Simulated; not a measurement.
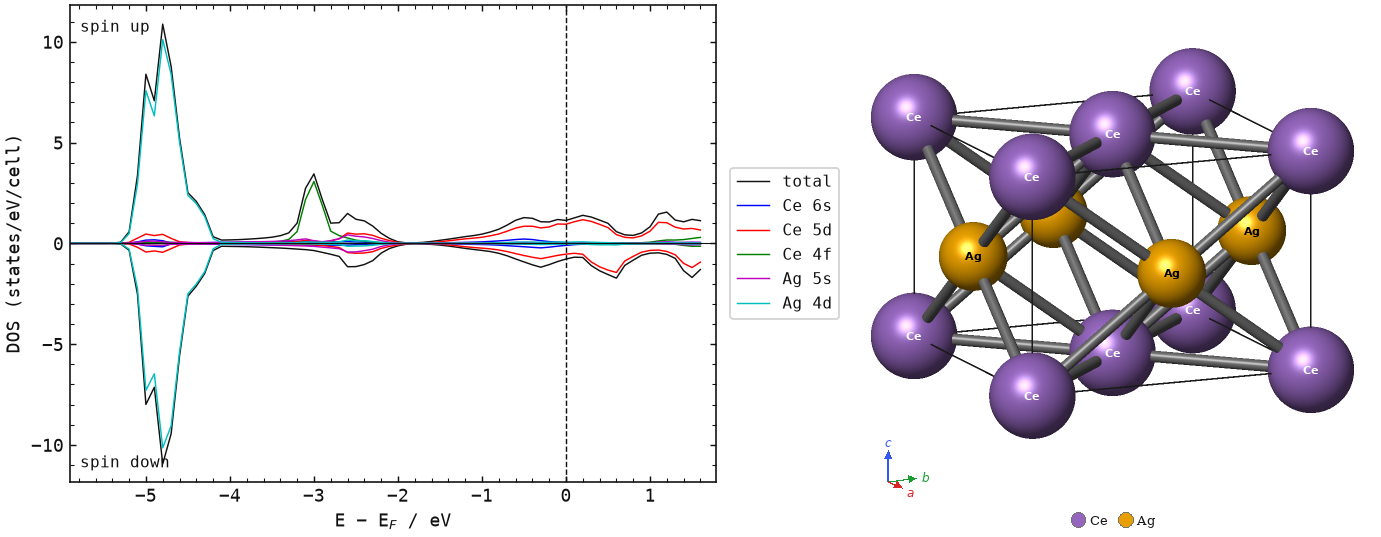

Density of states, beside the structure. Energies are counted from the Fermi level. The partial curves are projected on Löwdin-orthogonalised atomic shells. Spin-down states are drawn negative.

Structure: CeAg, space group Cmmm, 2 atoms in the cell, CuAu type.

Computed with an electronic-structure code: DFT PBE+U by linear response, scalar-relativistic, plane waves, PAW, spin-polarised, 8×8×6 k mesh, Gaussian smearing of 0.05 eV.

**Metal or insulator, and how many states lie at the Fermi level?**

It is a metal. The density of states at the Fermi level is about 2 per eV and cell (mean within 0.25 eV), or 1 per atom.

**How spin-polarised are the states at the Fermi level?**

At the Fermi level spin up gives about 1.2 and spin down about 0.82 states per eV, a polarisation (up − down)/(up + down) of about 0.2.

The run may have settled in a state above the lowest, so this need not be the ground state.

Timing: the run behind this (2 atoms in its input) needed 5.3 min of wall time on 4 threads of Arm Neoverse V1, with a peak memory of 1.1 GiB. The host was shared, and the program was a development build.
